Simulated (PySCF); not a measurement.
# AlH2Br: geometry relaxation

AlH2Br, computed with PBE0-D3(BJ)/def2-SVP geometry optimisation, gas phase (PySCF 2.14.0).

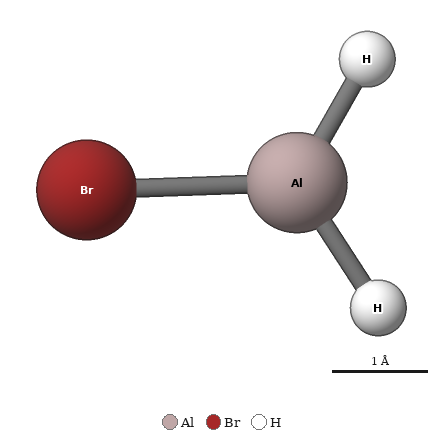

The input geometry (ball-and-stick view, seen on its broad side). Sticks mark near contacts.

Input file
```
{"job": {"xc": "PBE0", "basis": "def2-SVP", "d3": "d3bj", "grid": 1, "shake": 0.01, "kind": "geom"}, "charge": 0, "multiplicity": 1}
Al    -0.142850    -0.016760    -0.192830
Br     2.042930    -0.107610    -0.541750
H     -0.977130     1.249480    -0.627130
H     -0.884960    -1.150490     0.457070
```

The first line tells a small driver script what to run in PySCF; the rest is the geometry in Å.

Run on 1 CPU thread, shared host.

Run as:
```bash
OMP_NUM_THREADS=1 python <driver script> task.json out
```

Output
```
step   0  E = -2817.02631915  max force = 0.021245
step   1  E = -2817.02909696  max force = 0.005727
step   2  E = -2817.02928972  max force = 0.001539
step   3  E = -2817.02929984  max force = 0.000526
step   4  E = -2817.02929723  max force = 0.000851
step   5  E = -2817.02929964  max force = 0.000304
optimisation converged
```

Trajectory as extended XYZ (Å, eV, eV/Å), 6 frames, from step=0 to step=5
```
4
Properties=species:S:1:pos:R:3:forces:R:3 step=0 energy=-76655.19060
Al   -0.1429   -0.0168   -0.1928   -0.2797   0.9595  -0.3996
Br    2.0429   -0.1076   -0.5417    0.5883  -0.0394  -0.0797
H    -0.9771    1.2495   -0.6271    0.1265   0.1723  -0.0992
H    -0.8850   -1.1505    0.4571   -0.4350  -1.0924   0.5784
4
Properties=species:S:1:pos:R:3:forces:R:3 step=1 energy=-76655.26619
Al   -0.2997   -0.1126   -0.1606   -0.2945  -0.2214   0.1491
Br    1.9250   -0.2533   -0.4700    0.0980  -0.0263  -0.0002
H    -1.0246    1.2044   -0.6555    0.0171  -0.0315   0.0115
H    -1.0435   -1.3514    0.5438    0.1794   0.2791  -0.1604
4
Properties=species:S:1:pos:R:3:forces:R:3 step=2 energy=-76655.27143
Al   -0.3035   -0.1127   -0.1622   -0.0791  -0.0540   0.0464
Br    1.9272   -0.2678   -0.4615    0.0217  -0.0057  -0.0008
H    -1.0308    1.2012   -0.6531    0.0184   0.0093  -0.0118
H    -1.0357   -1.3336    0.5343    0.0390   0.0504  -0.0339
4
Properties=species:S:1:pos:R:3:forces:R:3 step=3 energy=-76655.27171
Al   -0.3067   -0.1133   -0.1563   -0.0036   0.0147  -0.0271
Br    1.9252   -0.2727   -0.4587    0.0035  -0.0097   0.0115
H    -1.0212    1.2033   -0.6583    0.0048   0.0065   0.0022
H    -1.0402   -1.3301    0.5310   -0.0048  -0.0116   0.0134
4
Properties=species:S:1:pos:R:3:forces:R:3 step=4 energy=-76655.27164
Al   -0.3091   -0.1156   -0.1634    0.0259   0.0438   0.0014
Br    1.9251   -0.2798   -0.4514   -0.0079  -0.0114   0.0012
H    -1.0151    1.2080   -0.6595    0.0014  -0.0032  -0.0096
H    -1.0438   -1.3254    0.5320   -0.0195  -0.0291   0.0069
4
Properties=species:S:1:pos:R:3:forces:R:3 step=5 energy=-76655.27170
Al   -0.3083   -0.1128   -0.1619    0.0122   0.0156   0.0003
Br    1.9252   -0.2851   -0.4492   -0.0072  -0.0055   0.0024
H    -1.0140    1.2095   -0.6619    0.0062   0.0000  -0.0057
H    -1.0458   -1.3244    0.5306   -0.0112  -0.0101   0.0030
```

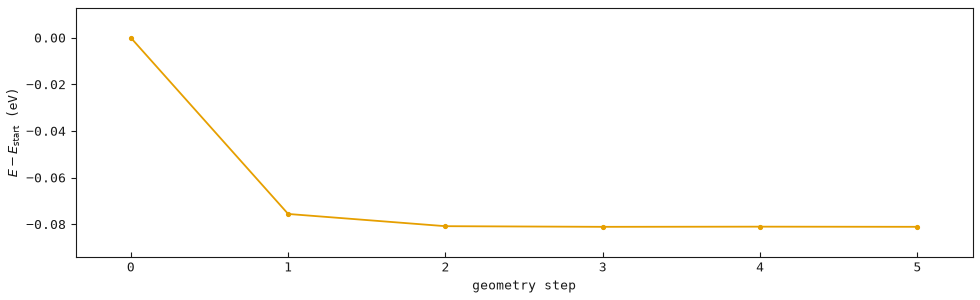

Progress of the relaxation, step by step (steps are counted from 0).

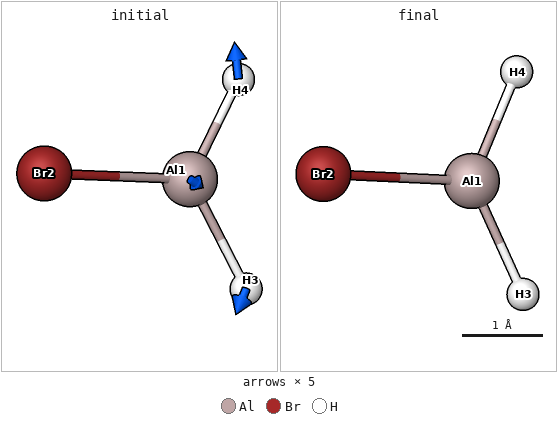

Before (left) and after (right) the relaxation, at one scale (ball-and-stick view, seen at a tilt). The blue arrows give the displacements, magnified 5 times. The atom that moves furthest after the best rigid fit is H4 (0.097 Å). Largest moves by element: H 0.097 Å, Al 0.049 Å, Br 0.007 Å. Among the contacts that change: Al1–H4 1.503 → 1.578 Å, Al1–Br2 2.215 → 2.259 Å. Among the angles that change: H3–Al1–H4 117.6° → 124.9°, Br2–Al1–H4 121.6° → 117.3°, Br2–Al1–H3 120.8° → 117.7°. After 5 geometry steps the energy has fallen by 0.081 eV. The largest force component goes from 1.1 to 0.016 eV/Å. (Atoms are counted from 1 in the order of the input.)

Key numbers

```csv
quantity,value
outcome,converged
total energy,−2817.029300 hartree
dipole moment,1.21 D
point group,C2v
wall time,4.4 s
peak memory,0.29 GiB
```

Hardware used: one thread of Intel Xeon 6975P-C. The machine was shared with other jobs.
